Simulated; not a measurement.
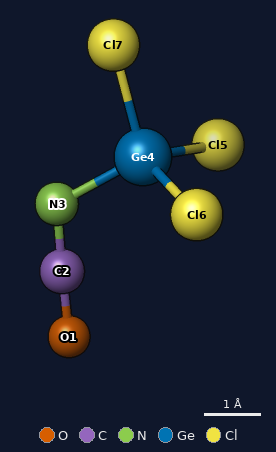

Starting structure of GeCNOCl₃ (coarse preliminary run). Style: ball-and-stick. Shown from a free direction.

The start comes from a force field.

Theory: RKS PBE-D4/def2-SVP.

The input:
```yaml
crystal:
  periodic: [false, false, false]
  atoms:
    - {symbol: O, position_ang: [0.460300, 2.340700, 1.614700]}
    - {symbol: C, position_ang: [0.115700, 1.742900, 0.584000]}
    - {symbol: N, position_ang: [-0.213300, 1.090500, -0.473300]}
    - {symbol: Ge, position_ang: [-0.044600, -0.763100, -0.445500]}
    - {symbol: Cl, position_ang: [-1.484800, -1.538300, 1.038800]}
    - {symbol: Cl, position_ang: [1.893000, -1.412700, 0.019700]}
    - {symbol: Cl, position_ang: [-0.665100, -1.528100, -2.383900]}
basis:
  gaussian: {orbitals: def2-SVP}
hamiltonian: {xc: pbe, dispersion: d4}
relax: {f_tol: 0.03, max_steps: 200}
```

Run as
```bash
dft run in.yaml --threads 4 --pin off --events-out ev --progress --plain --max-ram 11315MiB
```

Predict the outcome.

Answer. Over 7 accepted moves (8 points after the start) the energy falls by 0.464 eV. The largest force component goes from 4.6 to 0.012 eV/Å. The line search rejected the trial step at point 5 of the run, counted from 0. The atom that moves furthest after the best rigid fit is O1 (0.45 Å). By element the largest moves are O 0.45 Å, N 0.33 Å, Cl 0.26 Å, Ge 0.12 Å, C 0.09 Å. Some distances before and after: O1–C2 1.240 → 1.177 Å, C2–N3 1.285 → 1.223 Å, Ge4–Cl5 2.209 → 2.148 Å, Ge4–Cl6 2.096 → 2.150 Å. Bond angles that change, for instance: C2–N3–Ge4 118.0° → 140.2°, N3–Ge4–Cl6 113.3° → 110.0°, Cl5–Ge4–Cl7 106.8° → 110.0°. The run took 16 s on 4 threads of Arm Neoverse V2, with other jobs on the host.

The structure at the end:

```xyz
7

O     0.4158    2.6995    1.3469
C     0.1554    1.8055    0.6276
N    -0.1499    0.9437   -0.1852
Ge   -0.1003   -0.8578   -0.3910
Cl   -1.4881   -1.7821    0.9636
Cl    1.8829   -1.5875    0.0038
Cl   -0.6546   -1.2894   -2.4113
```

After the run, drawn alike:

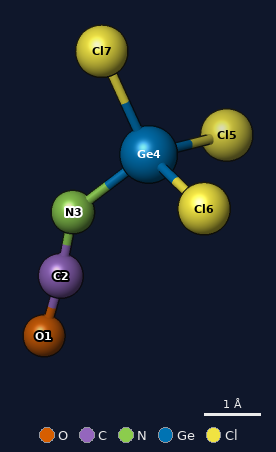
